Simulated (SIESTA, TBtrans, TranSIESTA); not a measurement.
# Transport through two Li(110) faces with their outer planes 4.3 Å apart, part 2 of 3

How does two Li(110) faces with their outer planes 4.3 Å apart carry current as the voltage rises? The current runs along the third cell vector; the first and last atoms are layers of the leads.

SIESTA 5.4.2, TranSIESTA 5.4.2 and TBtrans 5.4.2; PBE, numerical atomic orbitals (SZP), PseudoDojo norm-conserving files converted to PSML; Green functions with half-infinite leads (the session's first sound run).

So far. Step 2 (The electrode): SIESTA lists orbital radii in bohr. The longest on the lead's atoms, 8.99 bohr, is 4.76 Å, so two such orbitals overlap up to 9.51 Å; the nearest atoms of layers two apart are 12.28 Å apart. The projectors of the pseudopotentials let the Hamiltonian reach a little farther than the overlap. Step 3 (The junction at zero bias): The open region is not held to a fixed charge; it ends 6.7e-4 electron over neutrality, which is small.

## (4) Transmission at zero bias

This step: PBE, numerical atomic orbitals (SZP), PseudoDojo norm-conserving files converted to PSML; open system by non-equilibrium Green functions (TBtrans 5.4.2).

With the Hamiltonian fixed, the transmission follows on an energy grid along the real axis; no further self-consistency is needed.

TBT.fdf

```
TS.Voltage 0 eV
%block TBT.k
  14 0 0 0.0
  0 18 0 0.0
  0 0 1 0.0
%endblock TBT.k
%block TBT.Contour.line
  from -1.02 eV to 1.02 eV
  delta 0.04 eV
  method mid-rule
%endblock TBT.Contour.line
TBT.T.Bulk true
TBT.DOS.Gf true
TBT.T.Eig 0
TBT.Elecs.Eta 0.0001 eV
%include DEV.fdf
```

Started as:

```console
$ OMP_NUM_THREADS=1 mpirun -n 4 tbtrans TBT.fdf > main.tbt0.out
```

The program printed:

```text
[set-up: chosen lines alone; mixer, timer, moment and ruler lines and repeats of a warning are left out throughout]
                           *  WELCOME TO TBtrans  *
reinit: Reading from file TBT.fdf
reinit: System Label: DEV
tbt: Number of transport k-points = 128
tbt: Electronic temperature (reference)             =  300.0000 K
tbt: No applied bias
tbt:           >> Electrodes <<
tbt: >> Left
tbt:   Chemical shift                               =    0.000000 eV
tbt:   Electronic temperature                       =  300.000000 K
tbt:   Electrode self-energy imaginary Eta          =  0.1000E-03 eV
tbt: >> Right
tbt:   Chemical shift                               =    0.000000 eV
tbt:   Electronic temperature                       =  300.000000 K
tbt:   Electrode self-energy imaginary Eta          =  0.1000E-03 eV
ts:              >> TBtrans contour <<
 Left principal cell is perfect!
 Right principal cell is perfect!
Region (4): [A]-device
  [ 5 -- 8 ]
  [ 1 -- 4 ]
  [ 5 -- 7 ]
  [ 9 -- 12 ]
  [ 6 -- 8 ]
Region (2): [TRI] device region
tbt: [memory] sum of electrode and sparse: 1.099 MB
tbt: Estimated file size of DEV.TBT.nc: 1.577 MB
[...]
Currents (ensure entire Fermi function window):
Left -> Right, V [V] / I [A]:  0.00000     V /  0.00000     A
Left -> Right, V [V] / P [W]:  0.00000     V /  0.00000     W
```

Elapsed: 3.4 s, on 4 MPI ranks of AMD EPYC 9R14 (Zen 4), shared host; peak memory 0.17 GiB.

Numbers from this step:

* transmission at the Fermi level: 0.3634
* open channels of the lead: 0.8684
* conductance: 0.3630 G₀
* conductance per area: 3.36e14 S/m²
* thermopower: -2.542 μV/K

One spin. Table of transmission by energy, zero at the Fermi level:

```csv
energy (eV),transmission
-1.000,0.189
-0.920,0.203
-0.800,0.224
-0.720,0.239
-0.600,0.261
-0.520,0.274
-0.400,0.296
-0.320,0.311
-0.200,0.333
-0.120,0.346
0.000,0.363
0.120,0.376
0.200,0.381
0.320,0.382
0.400,0.383
0.480,0.380
0.600,0.378
0.720,0.382
0.800,0.384
0.880,0.375
1.000,0.370
```

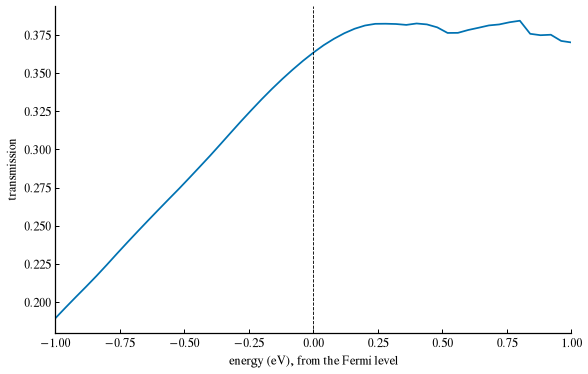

Transmission against energy.

At the mean Fermi level; k in fractions of b1, b2. Transmission by k, the first 40 of 128 rows:

| k1 | k2 | weight | t |
| --- | --- | --- | --- |
| -0.4286 | -2.50e-17 | 0.007937 | 0.1978 |
| -0.3571 | -3.43e-17 | 0.007937 | 0.3362 |
| -0.2857 | -2.34e-17 | 0.007937 | 0.5701 |
| -0.2143 | -1.25e-17 | 0.007937 | 0.8764 |
| -0.1429 | -1.17e-17 | 0.007937 | 0.9928 |
| -0.07143 | -5.85e-18 | 0.007937 | 0.7925 |
| 0 | 0 | 0.003968 | 0.6517 |
| 0.5 | 1.56e-17 | 0.003968 | 0.0436 |
| -0.4286 | 0.05556 | 0.007937 | 0.1185 |
| -0.3571 | 0.05556 | 0.007937 | 0.2495 |
| -0.2857 | 0.05556 | 0.007937 | 0.4184 |
| -0.2143 | 0.05556 | 0.007937 | 0.6948 |
| -0.1429 | 0.05556 | 0.007937 | 0.9626 |
| -0.07143 | 0.05556 | 0.007937 | 0.9504 |
| 0 | 0.05556 | 0.007937 | 0.7672 |
| 0.07143 | 0.05556 | 0.007937 | 0.7638 |
| 0.1429 | 0.05556 | 0.007937 | 0.9463 |
| 0.2143 | 0.05556 | 0.007937 | 0.9672 |
| 0.2857 | 0.05556 | 0.007937 | 0.7069 |
| 0.3571 | 0.05556 | 0.007937 | 0.429 |
| 0.4286 | 0.05556 | 0.007937 | 0.2557 |
| 0.5 | 0.05556 | 0.007937 | 0.1244 |
| -0.4286 | 0.1111 | 0.007937 | 1.13e-10 |
| -0.3571 | 0.1111 | 0.007937 | 0.1707 |
| -0.2857 | 0.1111 | 0.007937 | 0.2889 |
| -0.2143 | 0.1111 | 0.007937 | 0.4846 |
| -0.1429 | 0.1111 | 0.007937 | 0.7665 |
| -0.07143 | 0.1111 | 0.007937 | 0.9805 |
| 0 | 0.1111 | 0.007937 | 0.9677 |
| 0.07143 | 0.1111 | 0.007937 | 0.9055 |
| 0.1429 | 0.1111 | 0.007937 | 0.9638 |
| 0.2143 | 0.1111 | 0.007937 | 0.9855 |
| 0.2857 | 0.1111 | 0.007937 | 0.787 |
| 0.3571 | 0.1111 | 0.007937 | 0.508 |
| 0.4286 | 0.1111 | 0.007937 | 0.3039 |
| 0.5 | 0.1111 | 0.007937 | 0.1808 |
| -0.4286 | 0.1667 | 0.007937 | 0.08275 |
| -0.3571 | 0.1667 | 0.007937 | 0.05622 |
| -0.2857 | 0.1667 | 0.007937 | 0.1924 |
| -0.2143 | 0.1667 | 0.007937 | 0.3113 |

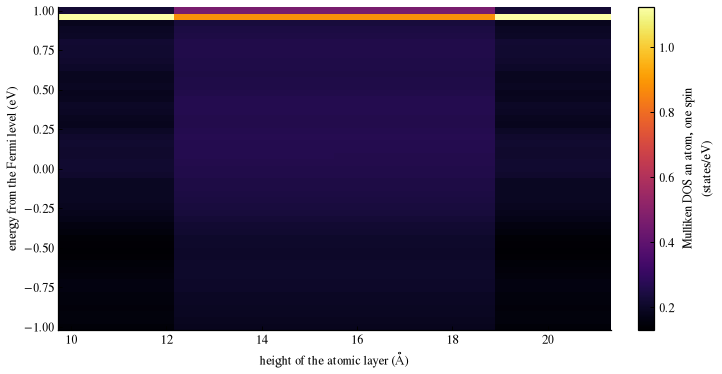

Mulliken DOS an atom, one spin over height of the atomic layer and energy from the Fermi level.

One spin. Open channels of the lead against energy, zero at the Fermi level:

| energy (eV) | open channels of the lead |
| --- | --- |
| -1.000 | 0.630 |
| -0.880 | 0.639 |
| -0.760 | 0.686 |
| -0.640 | 0.686 |
| -0.520 | 0.686 |
| -0.400 | 0.742 |
| -0.280 | 0.789 |
| -0.160 | 0.821 |
| -0.040 | 0.861 |
| 0.000 | 0.868 |
| 0.040 | 0.869 |
| 0.160 | 0.884 |
| 0.280 | 0.876 |
| 0.400 | 0.908 |
| 0.520 | 0.908 |
| 0.640 | 0.853 |
| 0.760 | 0.845 |
| 0.880 | 0.821 |
| 1.000 | 0.750 |

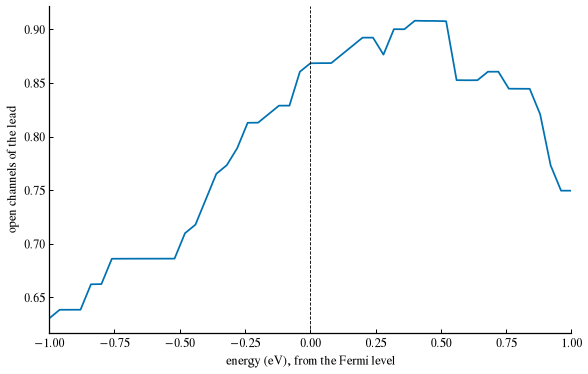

Open channels of the lead against energy.

The density of states, device has structure finer than the step of the table below, so its rows give means over 0.1 eV, whole bins alone (the curve runs from -1 to 1 eV). Peaks (eV: height): 0.96: 4.01.

One spin; device region. The density of states, device by energy, zero at the Fermi level; means over each step:

```csv
energy (eV),"density of states, device (states/eV)"
-0.9,0.682
-0.8,0.703
-0.7,0.719
-0.6,0.694
-0.5,0.681
-0.4,0.730
-0.3,0.808
-0.2,0.863
-0.1,0.887
0.0,0.939
0.1,0.950
0.2,0.947
0.3,0.903
0.4,0.915
0.5,0.885
0.6,0.886
0.7,0.930
0.8,0.931
0.9,1.34
```

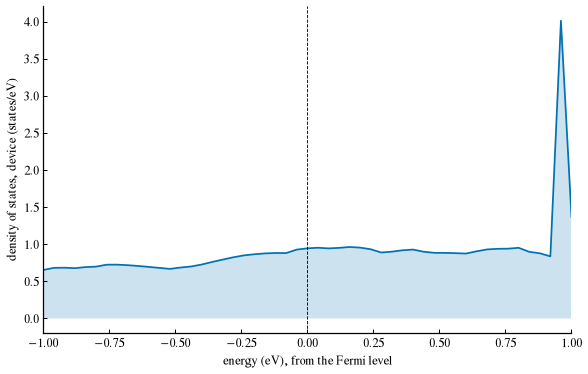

Density of states, device, plotted against energy.

The conductance is 0.363 G0. By hand: With G0 = 2e²/h = 77.48 µS, G = 0.363 × 77.48 µS = 28.1 µS, a resistance of 35.5 kΩ a cell. Mott's formula S = −(π²k²T/3e) d ln T/dE has the factor 7.33 µV/K × eV at 300 K; T(−0.05 eV) = 0.3566 and T(+0.05 eV) = 0.3694 give a slope of 0.351 per eV and S ≈ -2.57 µV/K, against -2.54 from the full integral. Per area that is a resistance of 0.00297 Ω µm², or 1.72 fΩ m² once the contact resistance of the lead's 0.8630 channels (thermal mean) is taken off.

## (5) Self-consistent junction under bias, bias -0.3 V

This step: PBE, numerical atomic orbitals (SZP), PseudoDojo norm-conserving files converted to PSML; open system by non-equilibrium Green functions (TranSIESTA 5.4.2).

The lower lead's level is set to -0.15 eV and the upper one's to +0.15 eV. The run starts from the density of the voltage before, since a large jump in bias often fails to converge.

DEV.fdf

```
SystemLabel DEV
NumberOfAtoms 12
NumberOfSpecies 1
%block ChemicalSpeciesLabel
  1 3 Li
%endblock ChemicalSpeciesLabel
LatticeConstant 1.0 Ang
%block LatticeVectors
  3.440000 0.000000 0.000000
  1.720000 2.432447 0.000000
  0.000000 0.000000 31.056921
%endblock LatticeVectors
AtomicCoordinatesFormat Ang
%block AtomicCoordinatesAndAtomicSpecies
  0.000000 0.000000 1.216224 1
  1.720000 0.000000 3.648671 1
  0.000000 0.000000 6.081118 1
  1.720000 0.000000 8.513566 1
  0.000000 0.000000 10.946013 1
  1.720000 0.000000 13.378460 1
  0.000000 0.000000 17.678460 1
  1.720000 0.000000 20.110908 1
  0.000000 0.000000 22.543355 1
  1.720000 0.000000 24.975802 1
  0.000000 0.000000 27.408250 1
  1.720000 0.000000 29.840697 1
%endblock AtomicCoordinatesAndAtomicSpecies
XC.Functional GGA
XC.Authors PBE
PAO.BasisSize SZP
PAO.EnergyShift 0.01 Ry
PAO.SplitNorm 0.15
Mesh.Cutoff 300 Ry
ElectronicTemperature 300 K
Spin non-polarized
MaxSCFIterations 120
SCF.MustConverge true
SCF.DM.Tolerance 0.002
SCF.H.Tolerance 0.03 eV
TS.SCF.DM.Tolerance 0.0001
TS.SCF.H.Tolerance 3.675e-04 Ry
SCF.Mixer.Method Pulay
SCF.Mixer.Weight 0.05
SCF.Mixer.History 4
WriteMullikenPop 1
PAO.Polarization.NonPerturbative true
%block kgrid.MonkhorstPack
  8 0 0 0.0
  0 10 0 0.0
  0 0 2 0.0
%endblock kgrid.MonkhorstPack
%block TS.Elecs
  Left
  Right
%endblock TS.Elecs
%block TS.Elec.Left
  HS ELEC.TSHS
  DM-init bulk
  chemical-potential Left
  semi-inf-direction -A3
  electrode-position 1
  bulk true
  Eta 0.0001 eV
  Out-of-core true
  tbt.Out-of-core false
%endblock TS.Elec.Left
%block TS.Elec.Right
  HS ELEC.TSHS
  DM-init bulk
  chemical-potential Right
  semi-inf-direction +A3
  electrode-position end -1
  bulk true
  Eta 0.0001 eV
  Out-of-core true
  tbt.Out-of-core false
%endblock TS.Elec.Right
%block TS.ChemPots
  Left
  Right
%endblock TS.ChemPots
%block TS.ChemPot.Left
  mu V/2
  contour.eq
    begin
      C-Left
      T-Left
    end
%endblock TS.ChemPot.Left
%block TS.Contour.C-Left
  part circle
  from -70.0 eV + V/2 to -10 kT + V/2
  points 40
  method g-legendre
%endblock TS.Contour.C-Left
%block TS.Contour.T-Left
  part tail
  from prev to inf
  points 10
  method g-fermi
%endblock TS.Contour.T-Left
%block TS.ChemPot.Right
  mu -V/2
  contour.eq
    begin
      C-Right
      T-Right
    end
%endblock TS.ChemPot.Right
%block TS.Contour.C-Right
  part circle
  from -70.0 eV - V/2 to -10 kT - V/2
  points 40
  method g-legendre
%endblock TS.Contour.C-Right
%block TS.Contour.T-Right
  part tail
  from prev to inf
  points 10
  method g-fermi
%endblock TS.Contour.T-Right
TS.Elecs.Neglect.Principal true
TS.Contours.Eq.Pole 2.5 eV
%block TS.Contours.nEq
  neq
%endblock TS.Contours.nEq
%block TS.Contour.nEq.neq
  part line
  from -|V|/2 - 5 kT to |V|/2 + 5 kT
  delta 0.02 eV
  method mid-rule
%endblock TS.Contour.nEq.neq
Diag.ParallelOverK true
SaveElectrostaticPotential true
DM.UseSaveDM true
SolutionMethod transiesta
TS.Voltage -0.3 eV
TS.SCF.dQ.Converge false
TS.Contours.nEq.Eta 0.005 eV
```

Started as:

```console
$ OMP_NUM_THREADS=1 mpirun -n 4 siesta DEV.fdf > main.scf-0.3.out
```

The program printed:

```text
[set-up: chosen lines alone; mixer, timer, moment and ruler lines and repeats of a warning are left out throughout]
                           *  WELCOME TO SIESTA  *
reinit: Reading from file DEV.fdf
reinit: System Label: DEV
Semicore shell(s) with  2 electrons included in the valence for Li
# WARNING: This information might be incomplete!
siesta: System type = bulk
initatomlists: Number of atoms, orbitals, and projectors:     12    60    96
redata: Spin configuration                          = none
redata: Mesh Cutoff                                 =   300.0000 Ry
redata: Max. number of SCF Iter                     =      120
Total number of electrons:    36.000000
siesta: k-grid: Number of k-points = 93
Electrode: Left has very few k-points in the semi-infinite direction, at least 20 is recommended.
ts: Voltage                                         =   -0.3000 Volts
ts: Electronic temperature                          =  300.000000 K
ts: Solution method                                 =    BTD
ts:           >> Electrodes <<
ts: >> Left
ts:   Semi-infinite direction for electrode         = negative wrt. E3
ts:   Chemical shift                                =   -0.150000 eV
ts:   Electronic temperature                        =  300.000000 K
ts:   Bulk H, S in electrode region                 =    T
ts: >> Right
ts:   Semi-infinite direction for electrode         = positive wrt. E3
ts:   Chemical shift                                =    0.150000 eV
ts:   Electronic temperature                        =  300.000000 K
ts:   Bulk H, S in electrode region                 =    T
ts:            >> Residual contour <<
ts:    Number of poles                              =   16
ts:    Number of poles                              =   16
ts:          >> Equilibrium contour <<
ts:         >> non-Equilibrium contour <<
 Left principal cell is perfect!
 Right principal cell is perfect!
Attempting to read DM, EDM from TSDE file... Succeeded...
                     *  WELCOME TO TRANSIESTA  *
InitMesh: MESH = 30 x 30 x 324 = 291600
InitMesh: Mesh cutoff (required, used) =   300.000   300.798 Ry
[...]
transiesta: Charge distribution, target =     36.00000
Total charge                  [Q]  :     36.00010
Device                        [D]  :     11.59121
Left                          [E1] :    11.57831
Left                 / device [C1] :     0.41529
Right                         [E2] :    11.57831
Right                / device [C2] :     0.41528
Other                         [O]  :      0.42169
Excess charge                [dQ]  :  9.56699E-05
ts-q:         D        E1        C1        E2        C2         dQ
ts-q:    11.640    11.578     0.369    11.578     0.437  0.245E-01
[...]
iscf     Eharris(eV)        E_KS(eV)     FreeEng(eV)     dDmax    Ef(eV) dHmax(eV)
ts-scf:    1    -2469.094133    -2471.660170    -2471.660170  0.018371 -6.027794  9.848492
ts-q:    17.935    11.578     0.476    11.578   -13.512 -0.752E+01
ts-scf:    2     3107.323437     -921.307112     -921.307112  1.725750 -6.027794469.662713
ts-q:    12.148    11.578     0.459    11.578     0.443  0.628E+00
ts-scf:    3    -2454.926893    -2475.199752    -2475.199752  1.717622 -6.027794 24.342612
ts-q:    11.723    11.578     0.427    11.578     0.446  0.174E+00
ts-scf:    4    -2471.362034    -2473.962894    -2473.962894  0.049862 -6.027794  8.561252
ts-q:    11.717    11.578     0.419    11.578     0.446  0.160E+00
ts-scf:    5    -2473.590345    -2473.764890    -2473.764890  0.003141 -6.027794  8.695536
ts-q:    11.697    11.578     0.414    11.578     0.445  0.134E+00
ts-scf:    6    -2473.452903    -2473.586472    -2473.586472  0.004520 -6.027794  7.973628
ts-q:    11.618    11.578     0.421    11.578     0.423  0.399E-01
ts-scf:    7    -2472.231138    -2473.152019    -2473.152019  0.017074 -6.027794  2.093381
ts-q:    11.585    11.578     0.413    11.578     0.415 -0.862E-02
ts-scf:    8    -2472.330888    -2472.768559    -2472.768559  0.004707 -6.027794  0.762512
ts-q:    11.600    11.578     0.421    11.578     0.408  0.722E-02
ts-scf:    9    -2473.003518    -2472.890157    -2472.890157  0.002732 -6.027794  0.327305
ts-q:    11.593    11.578     0.420    11.578     0.407 -0.203E-02
ts-scf:   10    -2472.739133    -2472.816135    -2472.816135  0.000789 -6.027794  0.375929
ts-q:    11.593    11.578     0.420    11.578     0.407 -0.189E-02
ts-scf:   11    -2472.817953    -2472.817026    -2472.817026  0.000045 -6.027794  0.369087
ts-q:    11.589    11.578     0.417    11.578     0.409 -0.539E-02
ts-scf:   12    -2472.767936    -2472.794041    -2472.794041  0.000913 -6.027794  0.301086
ts-q:    11.593    11.578     0.416    11.578     0.410 -0.176E-02
ts-scf:   13    -2472.856045    -2472.824815    -2472.824815  0.001159 -6.027794  0.189980
ts-q:    11.593    11.578     0.415    11.578     0.411 -0.218E-02
ts-scf:   14    -2472.830413    -2472.827798    -2472.827798  0.000812 -6.027794  0.135134
ts-q:    11.595    11.578     0.414    11.578     0.413 -0.655E-03
ts-scf:   15    -2472.861304    -2472.844562    -2472.844562  0.000820 -6.027794  0.090239
ts-q:    11.594    11.578     0.414    11.578     0.412 -0.100E-02
ts-scf:   16    -2472.839760    -2472.842178    -2472.842178  0.000234 -6.027794  0.049717
ts-q:    11.594    11.578     0.415    11.578     0.412 -0.561E-03
ts-scf:   17    -2472.861276    -2472.851671    -2472.851671  0.000225 -6.027794  0.038127
ts-q:    11.594    11.578     0.416    11.578     0.413  0.110E-02
ts-scf:   18    -2472.898176    -2472.874752    -2472.874752  0.000431 -6.027794  0.032272
ts-q:    11.594    11.578     0.416    11.578     0.412  0.264E-03
ts-scf:   19    -2472.855891    -2472.865423    -2472.865423  0.000151 -6.027794  0.012785
ts-q:    11.594    11.578     0.416    11.578     0.412  0.629E-03
ts-scf:   20    -2472.878035    -2472.871678    -2472.871678  0.000131 -6.027794  0.016908
ts-q:    11.594    11.578     0.416    11.578     0.413  0.706E-03
ts-scf:   21    -2472.872855    -2472.872275    -2472.872275  0.000034 -6.027794  0.010081
ts-q:    11.594    11.578     0.416    11.578     0.413  0.632E-03
ts-scf:   22    -2472.870187    -2472.871238    -2472.871238  0.000022 -6.027794  0.007522
ts-q:    11.594    11.578     0.416    11.578     0.412  0.545E-03
ts-scf:   23    -2472.868476    -2472.869866    -2472.869866  0.000024 -6.027794  0.004307
SCF Convergence by DM+H criterion
max |DM_out - DM_in|         :     0.0000244929
max |H_out - H_in|      (eV) :     0.0043072492
     Q(TS) - Q(dev)          :     0.0005450300
SCF cycle converged after 23 iterations
[...]
siesta: E_KS(eV) =            -2349.4352
[...]
Max    0.206261    constrained
[...]
Max    0.206261    constrained
[...]
transiesta: Charge distribution, target =     36.00000
Total charge                  [Q]  :     36.00055
Device                        [D]  :     11.59391
Left                          [E1] :    11.57831
Left                 / device [C1] :     0.41584
Right                         [E2] :    11.57831
Right                / device [C2] :     0.41248
Other                         [O]  :      0.42169
Excess charge                [dQ]  :  5.45030E-04
[...]
siesta: Final energy (eV):
siesta:  Band Struct. =   -1351.467833
siesta:       Kinetic =    1713.388277
siesta:       Hartree =     716.962268
siesta:         Edftu =       0.000000
siesta:       Eso     =       0.000000
siesta:    Ext. field =       0.000000
siesta:         Exch. =    -515.514440
siesta:         Corr. =     -30.055685
siesta:     Bulk bias =       0.000000
siesta:   Exch.-corr. =    -545.570126
siesta:  Ion-electron =   -3797.375770
siesta:       Ion-ion =    -436.839802
siesta:       Ekinion =       0.000000
siesta: D3 dispersion =       0.000000
siesta:         Total =   -2349.435153
ts:         E-dN  =       0.002688
ts:     Band Stru =    -451.304433
ts:       Kinetic =     570.946709
ts:      Ion-elec =   -2778.368915
ts:         Total =   -2472.869866
siesta:         Fermi =      -6.027794
siesta: Atomic forces (eV/Ang):
siesta:      1    0.000000    0.000000    0.015415
siesta:      2   -0.000240   -0.000543    0.007057
siesta:      3    0.001684    0.004078   -0.032897
siesta:      4    0.004170    0.007587   -0.062737
siesta:      5   -0.000805   -0.000621    0.093564
siesta:      6    0.000085    0.000075    0.206261
siesta:      7   -0.000148   -0.000246   -0.172111
siesta:      8    0.000717    0.000677   -0.014167
siesta:      9   -0.003055   -0.005525   -0.041378
siesta:     10   -0.002593   -0.005924   -0.016867
siesta:     11    0.000185    0.000443    0.004310
siesta:     12   -0.000000   -0.000000    0.015192
siesta: ----------------------------------------
siesta:    Tot   -0.000000   -0.000000    0.001642
[...]
WARNING: BASIS_ENTHALPY and BASIS_HARRIS_ENTHALPY files are deprecated. They will be removed in future releases.
[...]
Mulliken Atomic Populations:
Atom #   charge [q] valence [e]  Species
     1    -0.000000    3.000000  Li
     2    -0.000042    3.000042  Li
     3     0.002369    2.997631  Li
     4     0.000594    2.999406  Li
     5     0.005740    2.994260  Li
     6    -0.007187    3.007187  Li
     7    -0.013220    3.013220  Li
     8     0.006595    2.993405  Li
     9     0.005242    2.994758  Li
    10    -0.000612    3.000612  Li
    11    -0.000024    3.000024  Li
    12     0.000000    3.000000  Li
--------------------
 Total    -0.000545
[...]
Job completed
Job completed
```

The job ended after 25 s (4 MPI ranks; peak memory 0.83 GiB).

This step gave:

```
excess charge of the open region : 5.45e-4 e
```

Electrostatic, planar mean. Potential energy less that at 0 V, bias -0.3 V against z:

```
z (Å)  potential energy less that at 0 V, bias -0.3 V (eV)
    0                                               -0.150
    2                                               -0.156
    4                                               -0.163
    6                                               -0.169
    8                                               -0.167
   10                                               -0.137
   12                                               -0.102
   14                                               -0.109
   16                                               0.0448
   18                                                0.123
   20                                                0.130
   22                                                0.147
   24                                                0.170
   26                                                0.165
   28                                                0.160
   30                                                0.154
```

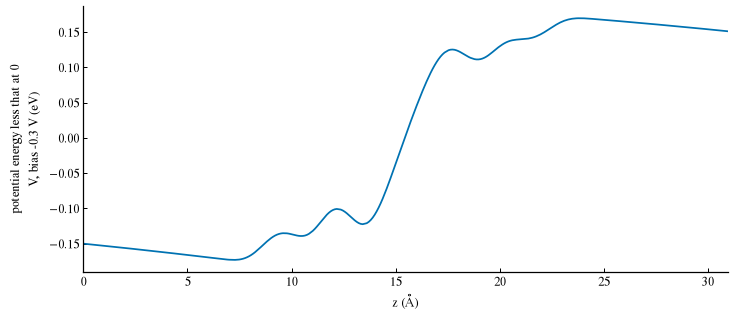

Potential energy less that at 0 V, bias -0.3 V, plotted against z.

The open region is not held to a fixed charge; it ends 5.5e-4 electron over neutrality, which is small. Between means over 1.5 Å inside either lead (below z = 13.4 and above 17.7 Å) the potential energy changes by 75.5 % of the bias.

[end of part 2 of 3]

[Logs are printed without paths, hosts, clocks, repeated set-up lines and the standing remarks that a program may print on its own settings, such as how far it seeks lower states.]

[Hosts, paths, dates, database ids (printed as entryN), source tags and the programs' standing remarks are cut or masked in the printed files.]

[The hand estimate by Mott's formula is printed only where it lies within 25 % of the full integral.]
